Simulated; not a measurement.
## Single-point calculation, with input and output: EuCo$_{2}$As$_{2}$

EuCo$_{2}$As$_{2}$ (I4/mmm, 5 atoms in the cell), computed with DFT PBEsol, scalar-relativistic, plane waves, PAW, spin-polarised.

The structure was built on a prototype by a generator; it need not be a known phase. Figures and captions count atoms from 1; the log counts them from 0 in places.

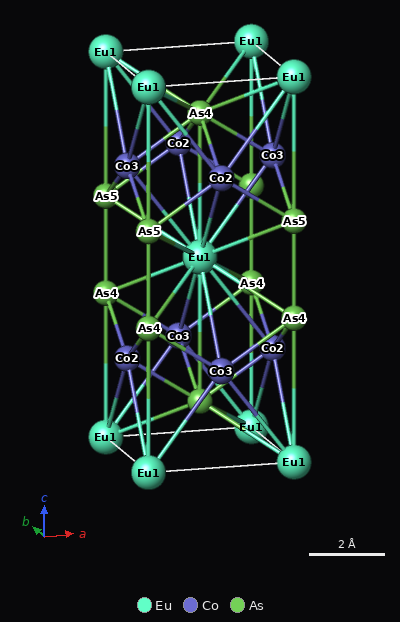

Figure 1. The structure as given in the input (ball-and-stick view of the cell 2 times as large as that of the calculation, set on its symmetry axes, seen slightly off an axis; atoms are numbered from 1 in the order of the input). An atom can appear more than once, as a periodic image.

The input
```yaml
crystal:
  lattice:
    - [-2.04619553, 2.04619553, 5.35860117]
    - [2.04619553, -2.04619553, 5.35860117]
    - [2.04619553, 2.04619553, -5.35860117]
  atoms:
    - { symbol: Eu, position: [0.0, 0.0, 0.0], spin: 7.0 }
    - { symbol: Co, position: [0.75, 0.25, 0.5], spin: 1.5 }
    - { symbol: Co, position: [0.25, 0.75, 0.5], spin: 1.5 }
    - { symbol: As, position: [0.374, 0.374, 0.0] }
    - { symbol: As, position: [0.626, 0.626, 0.0] }
basis:
  ecutwfc: 420
kpoints:
  mp_grid: { grid: [6, 6, 6] }
hamiltonian:
  xc: pbesol
scf:
  occupations: { method: gaussian, width: 0.1 }
  lower_state_search: "off"
output:
  forces: true
  stress: true
  eigenvalues: true
  populations: true
  hubbard: { sites: [{ species: Eu, l: f }] }
magnetization:
  spin_polarized: true
```

Launched with:
```bash
dft run input.yaml --threads 8 --pin off --max-ram 14336MiB --backend cpu --events-out ev --progress --plain --runs-dir out
```

The program's output
```
basis.fft_grid_basis auto: the FFT boxes are laid along the combinations [[1, 0, 1], [0, 1, 1], [0, 0, 1]] of the cell's own vectors, 4.092, 4.092 and 6.090 Å long. The dense box has 30×30×45 points. Along the cell's own vectors, as sized, it would have 45×45×45, 2.25 times as many. Of the 16 symmetry operations that the crystal satisfies within crystal.symmetry.tolerance (time reversal apart; of a slab, those that keep its plane) the dense box along the cell's own vectors carries 16, and the one as laid loses 12 of those. basis.fft_grid_basis: typed keeps the cell's own vectors: state it where this run's energies or levels are differenced outside the engine with another run's, or held beside a run that keeps those vectors.
Eu: projections on atomic orbitals take those of the free atom [Kr 4d10] 4f7 5s2 5p6 5d0 6s2, of charge +0.00 (hamiltonian.pseudopotentials.projection_atoms); the dataset's partial waves leave at most 1.0e-3 of an orbital's norm unspanned inside its sphere
Engine: dft, aarch64-unknown-linux-gnu
Pseudopotentials: kind: paw
Pseudopotential: Eu, paw, valence charge 17, recommended cutoff 420 eV (normal), Eu.paw
Pseudopotential: Co, paw, valence charge 17, recommended cutoff 420 eV (normal), Co.paw
Pseudopotential: As, paw, valence charge 15, recommended cutoff 420 eV (normal), As.paw
Functional definition: PBEsol
  exchange = pbesol_x
  correlation = pbesol_c
Crystal: 5 atoms, lattice volume = 89.744 Å³
Basis set: ecut = 420 eV, 1749 PW (Γ), FFT grids on a1+a3, a2+a3, a3, exchange–correlation on 60×60×90 points (8 copies of the dense FFT grid, shifted against one another)
Bands: 55, of which v1, the nominal top of the filled ones, is band 41 counted from 1 (40 counted from 0)
Symmetry: 16 space group operations
Space group: I4/mmm (ITA 139), of the structure as read, at distance tolerance 4.5e-5 Å
Magnetic group: BNS 139.531 (UNI 1191), of the structure as read, at distance tolerance 4.5e-5 Å
k-points: 30 of 216
Non-local potential: Eu, projectors of the file, l = 0: 3, l = 1: 2, l = 2: 2, l = 3: 3
Non-local potential: Co, projectors of the file, l = 0: 3, l = 1: 2, l = 2: 3, l = 3: 1
Non-local potential: As, projectors of the file, l = 0: 2, l = 1: 2, l = 2: 3, l = 3: 1
PAW form: soft (Blöchl's): semilocal exchange-correlation on the pseudo side does not see the compensation charge
PAW frozen core: Eu, regenerated for the run's functional, and the local potential with it (the file was generated under x = pbe(κ = 0.804, μ = 0.2195149727645171), c = pbe(β = 0.06672455060314922))
PAW frozen core: Co, regenerated for the run's functional, and the local potential with it (the file was generated under x = pbe(κ = 0.804, μ = 0.2195149727645171), c = pbe(β = 0.06672455060314922))
PAW frozen core: As, regenerated for the run's functional, and the local potential with it (the file was generated under x = pbe(κ = 0.804, μ = 0.2195149727645171), c = pbe(β = 0.06672455060314922))
PAW one-centre angular grid: Eu, 590 points (default); XC on 64 Gauss nodes
PAW one-centre angular grid: Co, 590 points (default); XC on 64 Gauss nodes
PAW one-centre angular grid: As, 590 points (default); XC on 64 Gauss nodes
Initial density: superposition of atomic densities (chi_scale 0.1, normalization cell)
Starting moments: Σ|m| = 10 μB on 3 of 5 sites
Initial wavefunctions: pseudopotential atomic-orbital guess
Functional: x = pbesol(κ = 0.804, μ = 0.12345679012345678), c = pbesol(β = 0.046)
SCF iter   1: F=—  HF=-28478.573966 eV  |F-HF|=—  |Δ(HF+E_count)|=         —  Δρ=1.90e-1 (↑1.84e-1 ↓1.90e-1)  dr2=1.68e1  dr2_m=2.55e1  M=8.644 μB ∫|m|=8.723 μB  β_m=0.30  ethr=3.10e-3  ⟨swp⟩=6.1  Hψ=10872  notcnv=0  defer=6
preconditioner: auto → Kerker (q_TF=auto, 2.682 Å⁻¹)  [metal: Δε(μ)=0.030 eV  Ē_g=9.009 eV  σ=0.100 eV  W_gap=0.17  n_scr=32 (ndim 8)  ℏωp=25.7 eV  f_vac=0.000  D(μ)=3.83/eV (n_scr^D=32)]
spin=Collinear: Kerker preconditioning applied to the charge; magnetization (m = ρ↑ − ρ↓) channel mixes plain (no charge-response kernel on spin).
SCF iter   2: F=—  HF=-28478.922406 eV  |F-HF|=—  |Δ(HF+E_count)|=   3.48e-1  Δρ=1.62e-1 (↑1.62e-1 ↓1.18e-1)  dr2=4.17e0  dr2_m=1.49e1  M=9.259 μB ∫|m|=9.458 μB  β_m=0.30  ethr=3.10e-3  ⟨swp⟩=3.0  Hψ=7429  notcnv=0  defer=254
SCF iter   3: F=—  HF=-28479.222278 eV  |F-HF|=—  |Δ(HF+E_count)|=   3.00e-1  Δρ=8.73e-2 (↑6.02e-2 ↓8.73e-2)  dr2=3.81e0  dr2_m=4.25e0  M=8.422 μB ∫|m|=8.577 μB  β_m=0.30  ethr=3.10e-3  ⟨swp⟩=2.6  Hψ=5499  notcnv=0  defer=221
SCF iter   4: F=—  HF=-28479.395821 eV  |F-HF|=—  |Δ(HF+E_count)|=   1.74e-1  Δρ=9.00e-2 (↑9.00e-2 ↓5.97e-2)  dr2=1.12e0  dr2_m=4.52e0  M=8.879 μB ∫|m|=9.087 μB  β_m=0.30  ethr=3.10e-3  ⟨swp⟩=2.1  Hψ=4079  notcnv=0  defer=223
SCF iter   5: F=—  HF=-28479.594022 eV  |F-HF|=—  |Δ(HF+E_count)|=   1.98e-1  Δρ=5.42e-2 (↑5.42e-2 ↓4.93e-2)  dr2=8.93e0  dr2_m=2.87e-1  M=7.820 μB ∫|m|=7.999 μB  β_m=0.30  ethr=1.38e-3  ⟨swp⟩=3.8  Hψ=6901  notcnv=0  defer=215
SCF iter   6: F=—  HF=-28479.446382 eV  |F-HF|=—  |Δ(HF+E_count)|=   1.48e-1  Δρ=6.42e-2 (↑6.42e-2 ↓4.02e-2)  dr2=8.55e-1  dr2_m=2.17e0  M=8.882 μB ∫|m|=9.107 μB  β_m=0.30  ethr=1.38e-3  ⟨swp⟩=3.0  Hψ=5384  notcnv=0  defer=210
SCF iter   7: F=—  HF=-28479.612212 eV  |F-HF|=—  |Δ(HF+E_count)|=   1.66e-1  Δρ=6.14e-2 (↑6.14e-2 ↓2.66e-2)  dr2=1.10e0  dr2_m=1.58e0  M=8.848 μB ∫|m|=9.082 μB  β_m=0.30  ethr=1.06e-3  ⟨swp⟩=2.0  Hψ=4251  notcnv=0  defer=212
SCF iter   8: F=—  HF=-28479.536105 eV  |F-HF|=—  |Δ(HF+E_count)|=   7.61e-2  Δρ=4.32e-2 (↑4.32e-2 ↓1.86e-2)  dr2=6.69e-1  dr2_m=7.71e-1  M=8.797 μB ∫|m|=9.034 μB  β_m=0.30  ethr=1.06e-3  ⟨swp⟩=2.6  Hψ=4252  notcnv=0  defer=211
SCF iter   9: F=—  HF=-28479.506300 eV  |F-HF|=—  |Δ(HF+E_count)|=   2.98e-2  Δρ=2.91e-2 (↑2.91e-2 ↓1.30e-2)  dr2=2.70e-1  dr2_m=3.62e-1  M=8.715 μB ∫|m|=8.946 μB  β_m=0.30  ethr=8.27e-4  ⟨swp⟩=2.2  Hψ=4049  notcnv=0  defer=211
Mixer restart at iter 9: flushing history
spin-set hold released at iteration 9 (site moments contracting): the magnetisation degrees of freedom join the quasi-Newton model from the next iteration; the mixer history was flushed
SCF iter  10: F=—  HF=-28479.539683 eV  |F-HF|=—  |Δ(HF+E_count)|=   3.34e-2  Δρ=2.54e-2 (↑2.54e-2 ↓1.85e-2)  dr2=1.49e0  dr2_m=7.91e-2  M=8.260 μB ∫|m|=8.457 μB  β_m=0.18  ethr=3.34e-4  ⟨swp⟩=2.7  Hψ=4791  notcnv=0  defer=209  recentre
SCF iter  11: F=—  HF=-28479.512255 eV  |F-HF|=—  |Δ(HF+E_count)|=   2.74e-2  Δρ=2.50e-2 (↑2.50e-2 ↓9.73e-3)  dr2=2.68e-1  dr2_m=2.39e-1  M=8.697 μB ∫|m|=8.927 μB  β_m=0.12  ethr=3.34e-4  ⟨swp⟩=2.5  Hψ=4817  notcnv=0  defer=206
SCF iter  12: F=—  HF=-28479.502979 eV  |F-HF|=—  |Δ(HF+E_count)|=   9.28e-3  Δρ=1.22e-2 (↑1.22e-2 ↓6.98e-3)  dr2=3.41e-2  dr2_m=7.42e-2  M=8.605 μB ∫|m|=8.825 μB  β_m=0.14  ethr=3.31e-4  ⟨swp⟩=2.0  Hψ=3531  notcnv=0  defer=206
SCF iter  13: F=—  HF=-28479.506097 eV  |F-HF|=—  |Δ(HF+E_count)|=   3.12e-3  Δρ=2.77e-3 (↑1.99e-3 ↓2.77e-3)  dr2=7.43e-3  dr2_m=3.01e-3  M=8.513 μB ∫|m|=8.726 μB  β_m=0.60  ethr=4.21e-5  ⟨swp⟩=2.1  Hψ=4513  notcnv=0  defer=206
SCF iter  14: F=—  HF=-28479.507319 eV  |F-HF|=—  |Δ(HF+E_count)|=   1.22e-3  Δρ=4.96e-3 (↑4.96e-3 ↓2.85e-3)  dr2=3.13e-2  dr2_m=6.60e-3  M=8.471 μB ∫|m|=8.678 μB  β_m=0.80  ethr=9.17e-6  ⟨swp⟩=1.1  Hψ=3427  notcnv=0  defer=210  recentre
SCF iter  15: F=—  HF=-28479.506773 eV  |F-HF|=—  |Δ(HF+E_count)|=   5.46e-4  Δρ=1.95e-3 (↑1.95e-3 ↓3.54e-4)  dr2=3.60e-3  dr2_m=7.83e-4  M=8.478 μB ∫|m|=8.681 μB  β_m=0.73  ethr=9.17e-6  ⟨swp⟩=2.0  Hψ=3485  notcnv=0  defer=210
SCF iter  16: F=—  HF=-28479.506521 eV  |F-HF|=—  |Δ(HF+E_count)|=   2.52e-4  Δρ=3.01e-4 (↑3.01e-4 ↓1.28e-4)  dr2=1.20e-4  dr2_m=1.02e-5  M=8.480 μB ∫|m|=8.681 μB  β_m=0.87  ethr=4.44e-6  ⟨swp⟩=1.8  Hψ=3293  notcnv=0  defer=210
SCF iter  17: F=—  HF=-28479.506538 eV  |F-HF|=—  |Δ(HF+E_count)|=   1.66e-5  Δρ=1.46e-4 (↑1.46e-4 ↓1.39e-4)  dr2=3.89e-5  dr2_m=2.47e-6  M=8.477 μB ∫|m|=8.677 μB  β_m=0.91  ethr=1.48e-7  ⟨swp⟩=2.0  Hψ=5040  notcnv=0  defer=210
SCF iter  18: F=—  HF=-28479.506539 eV  |F-HF|=—  |Δ(HF+E_count)|=   1.20e-6  Δρ=5.74e-5 (↑2.62e-5 ↓5.74e-5)  dr2=5.14e-6  dr2_m=4.38e-7  M=8.477 μB ∫|m|=8.677 μB  β_m=0.79  ethr=4.81e-8  ⟨swp⟩=2.1  Hψ=4826  notcnv=0  defer=210
SCF iter  19: F=—  HF=-28479.506538 eV  |F-HF|=—  |Δ(HF+E_count)|=   9.61e-7  Δρ=1.87e-4 (↑1.87e-4 ↓4.59e-5)  dr2=4.00e-5  dr2_m=6.73e-6  M=8.479 μB ∫|m|=8.679 μB  β_m=0.79  ethr=6.35e-9  ⟨swp⟩=2.0  Hψ=4783  notcnv=0  defer=210
SCF iter  20: F=—  HF=-28479.506537 eV  |F-HF|=—  |Δ(HF+E_count)|=   8.64e-7  Δρ=7.41e-5 (↑7.41e-5 ↓6.59e-5)  dr2=1.45e-5  dr2_m=3.65e-7  M=8.478 μB ∫|m|=8.678 μB  β_m=0.71  ethr=6.35e-9  ⟨swp⟩=2.0  Hψ=4203  notcnv=0  defer=210
SCF iter  21: F=—  HF=-28479.506536 eV  |F-HF|=—  |Δ(HF+E_count)|=   7.50e-7  Δρ=3.71e-5 (↑3.71e-5 ↓1.30e-5)  dr2=1.44e-6  dr2_m=2.88e-7  M=8.477 μB ∫|m|=8.677 μB  β_m=0.85  ethr=6.35e-9  ⟨swp⟩=2.0  Hψ=3523  notcnv=0  defer=210
SCF iter  22: F=—  HF=-28479.506536 eV  |F-HF|=—  |Δ(HF+E_count)|=   5.90e-9  Δρ=2.43e-5 (↑2.43e-5 ↓5.72e-6)  dr2=5.96e-7  dr2_m=1.21e-7  M=8.477 μB ∫|m|=8.677 μB  β_m=0.93  ethr=1.78e-9  ⟨swp⟩=1.0  Hψ=3087  notcnv=0  defer=210
SCF iter  23: F=-28479.506536 eV  HF=-28479.506536 eV  |F-HF|=1.08e-8  |Δ(HF+E_count)|=   2.41e-8  Δρ=2.53e-6 (↑2.53e-6 ↓1.41e-6)  dr2=1.13e-8  dr2_m=1.08e-9  M=8.477 μB ∫|m|=8.677 μB  ethr=1.23e-10  ⟨swp⟩=9.7  Hψ=13967  notcnv=0
SCF 1 converged in 23 iterations: F = -28479.506536 eV  dr2 = 1.13e-8
  greatest PAW one-centre occupation: 1.002 electrons in one spin orbital (limit 2), on the Co atom at site 2 (counted from 0), in its partial waves of l = 1
```

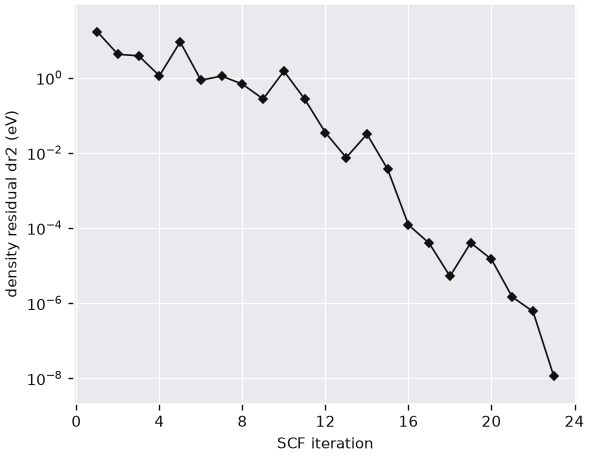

Figure 2. Convergence of the self-consistent field: density residual dr2 against the SCF iteration. The residual falls unevenly and jumps up by a factor of two or more 4 times on the way down.

```
SCF converged after 23 iterations
Magnetization: 8.4771 μB (44.7385 up, 36.2615 down)
Absolute magnetization: 8.6789 μB (∫|ρ↑−ρ↓|, with the PAW one-centre terms)
Spin contamination: 0.0414 ħ² per cell (⟨S²⟩ above its minimum at these occupations)
Per-site moments (μB) at R_I (Å): [(6.691617145825818, 1.3172465695710405), (0.8099645760312094, 1.0064475321077773), (0.8099645760312093, 1.0064475321077773), (-0.008151327591319667, 1.0064475321077773), (-0.00815132759131977, 1.0064475321077773)]
Free energy (F): -28479.506536 eV
Harris-Foulkes:  -28479.506536 eV  (|F-HF|=1.08e-8)
Internal energy: -28479.487383 eV  (E = F + TS)
E sigma→0 (E₀):  -28479.496960 eV
Entropy (-TS):   -0.019153 eV (-3.831 meV/atom)
Fermi energy:    13.973954 eV
--- Per-component energies (eV) ---
  E_band       = -952.939091
  E_kinetic    = 1466.835871
  E_local      = -11993.939566  (includes V_loc(G=0)·N_el)
  E_nonlocal   = 56.181851
  E_hartree    = 5516.696970
  E_xc         = -648.563977
  E_vxc        = -769.638147  (∫ρ·V_xc dr)
  E_paw        = -12843.415751  (= ΣΔE_a)
  E_vpaw       = -745.779022  (= ΣTr[D̂ρ^β])
  E_aug_tail   = 0.000068  (compensation charges beyond the density's cutoff)
  E_ewald      = -10036.179377
  E_core_change = 2.896527  (= ΣΔE_core)
  E_smearing   = -0.019153  (= −TS)
  E_closure    = -0.000000  (closes the sum)
  Σ components = -28479.506536   (vs F -28479.506536, Δ=0.00e0)
--- Forces (eV/Å), atoms counted from 1 ---
  atom   1  Eu    -0.00000000     0.00000000     0.00000000
  atom   2  Co    -0.00000000     0.00000000     0.00000000
  atom   3  Co     0.00000000     0.00000000     0.00000000
  atom   4  As     0.00000000     0.00000000    -1.80219165
  atom   5  As     0.00000000    -0.00000000     1.80219165
  max |Σ_I F_I| component: 2.17e-19 eV/Å
--- Stress (GPa, compression-positive) ---
      -12.638806       0.000000      -0.000000
        0.000000     -12.638806      -0.000000
        0.000000       0.000000     -12.587139
  P = ⅓ Tr σ = -12.6216 GPa (-126.216 kbar)
--- Band table (eV; the first three rows and the last of 60) ---
  k-point 0 ↑: bands = ["-80.6899", "-80.6851", "-44.1987", "-44.1987", "-44.1679", "-44.1679", "-44.0331", "-44.0269", "-27.1843", "-21.8958", "-21.8671", "-21.8671", "-21.8519", "-21.8519", "-21.8468", "-21.7969", "-21.7963", "-21.7919", "-21.7895", "-5.9099", "-5.9099", "-5.8979", "1.0358", "3.7122", "7.7232", "10.4371", "10.4371", "11.1038", "11.2106", "11.2106", "11.2796", "12.4674", "12.4706", "13.0528", "13.0528", "13.1413", "13.3000", "13.4671", "13.4671", "13.6338", "13.6730", "13.6836", "13.7037", "13.7203", "13.7203", "15.1157", "15.1157", "16.1103", "17.2748", "17.7648", "17.9122", "18.1707", "18.9767", "19.3577", "19.3577"]
  k-point 1 ↑: bands = ["-80.6893", "-80.6857", "-44.1995", "-44.1903", "-44.1765", "-44.1672", "-44.0323", "-44.0276", "-27.1811", "-21.8958", "-21.8674", "-21.8672", "-21.8522", "-21.8518", "-21.8466", "-21.7967", "-21.7958", "-21.7919", "-21.7897", "-5.9709", "-5.9497", "-5.8831", "1.3835", "3.6597", "8.0500", "9.6590", "10.2662", "10.4086", "11.2784", "11.3521", "11.4497", "12.4059", "12.4883", "12.7892", "12.8719", "12.8982", "13.3654", "13.4943", "13.5539", "13.5779", "13.6597", "13.6980", "13.6999", "13.7111", "13.7358", "14.0763", "16.3065", "16.7359", "17.0308", "17.8057", "18.0936", "19.1079", "19.2978", "19.6214", "20.3798"]
  k-point 2 ↑: bands = ["-80.6881", "-80.6869", "-44.2013", "-44.1936", "-44.1735", "-44.1658", "-44.0307", "-44.0291", "-27.1748", "-21.8956", "-21.8684", "-21.8673", "-21.8528", "-21.8515", "-21.8462", "-21.7962", "-21.7949", "-21.7917", "-21.7901", "-6.0507", "-6.0286", "-5.8565", "1.9169", "3.6419", "8.1708", "9.0486", "9.6560", "10.4195", "11.0855", "11.6257", "11.8102", "12.0872", "12.1424", "12.5794", "12.7010", "12.8117", "13.1559", "13.5790", "13.6146", "13.6292", "13.6335", "13.6630", "13.6772", "13.6929", "13.7014", "13.7690", "15.4842", "16.7609", "17.3850", "17.9608", "18.2641", "18.5890", "19.1434", "22.0106", "22.1257"]
  k-point 29 ↓: bands = ["-79.7464", "-79.7415", "-43.2256", "-43.2256", "-43.2155", "-43.2089", "-43.1935", "-43.1935", "-24.1909", "-21.8997", "-21.8690", "-21.8690", "-21.8525", "-21.8525", "-21.8501", "-21.7985", "-21.7959", "-21.7924", "-21.7916", "-3.7631", "-3.6664", "-3.6664", "1.8600", "2.5112", "9.3424", "10.9038", "10.9038", "11.0643", "11.0643", "11.2908", "12.2879", "12.5533", "13.4593", "13.7333", "13.8686", "13.8686", "14.5742", "14.6363", "15.3898", "16.3291", "16.3291", "16.7016", "17.5660", "17.7830", "17.7830", "18.1257", "18.1470", "18.3529", "18.4259", "18.4259", "18.5908", "19.4012", "19.4012", "20.0771", "20.0825"]
--- Löwdin populations: 5 sites ---
  site symbol       q [e]    m [muB]
     0     Eu     17.1529     6.9045
     1     Co     16.5185     0.8053
     2     Co     16.5185     0.8053
     3     As     15.1735    -0.0036
     4     As     15.1735    -0.0036
  spilling = 0.005717 (of n_electrons = 81.000000)
--- Occupation matrices: 1 shell (Löwdin-built; ε = 2.00e-2, provisional) ---
  Eu0 f_4F: site group D4h (4/mmm)
  Eu0 f_4F up     Tr n = 6.7333  λ = 0.919 0.955 0.955 0.962 0.974 0.984 0.984  [xyz 1.00 B1u(1.00) | 6× z3 0.17 Eu(0.67)]
  Eu0 f_4F dn     Tr n = 0.0415  λ = 0.005 0.005 0.006 0.006 0.006 0.006 0.009  [7× z3 0.14 Eu(0.57)]
  Tr n, λ and their labels are of the run-group-symmetrised matrices; stabiliser: 16 of 32 elements of G0×{1,Θ} (closed), max defect 2.7e-15 at τ = 4.2e-3
```

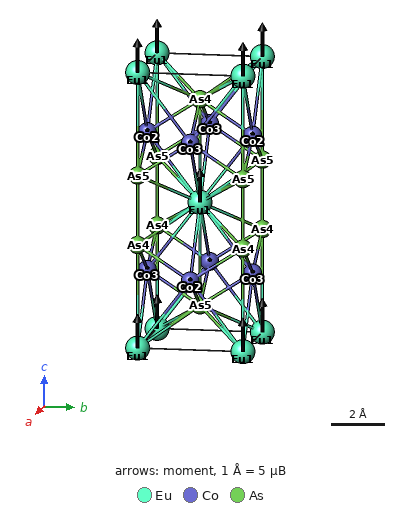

Figure 3. Magnetic moments of the sites as black arrows (ball-and-stick view of the cell 2 times as large as that of the calculation, set on its symmetry axes, seen slightly off an axis; atoms are numbered from 1 in the order of the input); small moments hardly show. The run is collinear, so the axis drawn is arbitrary. Site moments: Eu1 (6.69 μB); Co2, Co3 (0.81 μB). They are counted near the atoms and needn't add up to the moment of the cell.

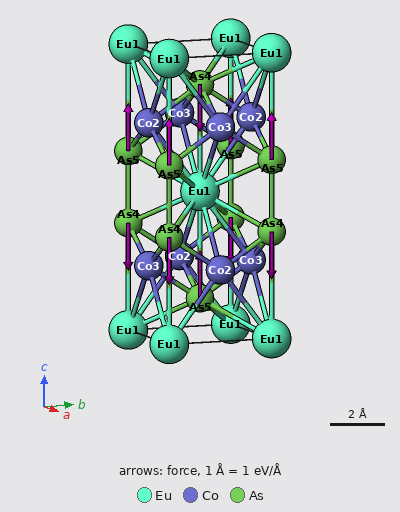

Figure 4. Forces on the atoms as pink arrows (ball-and-stick view of the cell 2 times as large as that of the calculation, set on its symmetry axes, seen slightly off an axis; atoms are numbered from 1 in the order of the input). The largest act on As4, As5 (1.80 eV/Å). The geometry is not a stationary point of this energy.

Key numbers

```json
{"quantity": "outcome", "value": "converged"}
{"quantity": "space group (tolerance 0.01 Å)", "value": "I4/mmm (139)"}
{"quantity": "electrons treated", "value": "81"}
{"quantity": "free energy", "value": "−28479.5065 eV"}
{"quantity": "Fermi energy", "value": "13.974 eV"}
{"quantity": "gap on the k-point mesh", "value": "none (metallic)"}
{"quantity": "net moment of the cell", "value": "8.48 μB"}
{"quantity": "integrated absolute moment", "value": "8.68 μB"}
{"quantity": "pressure", "value": "−12.62 GPa"}
{"quantity": "largest force (length of the vector)", "value": "1.802 eV/Å"}
{"quantity": "hardware", "value": "8 threads of Arm Neoverse V1, 24 GiB of memory available, shared host"}
{"quantity": "wall time", "value": "7.6 s (CPU time 49 s)"}
{"quantity": "peak memory", "value": "0.78 GiB"}
```

Remarks

The electronic state found may not be the lowest one. The cell is under a tension of 12.6 GPa at this level, so it is not at its equilibrium volume.
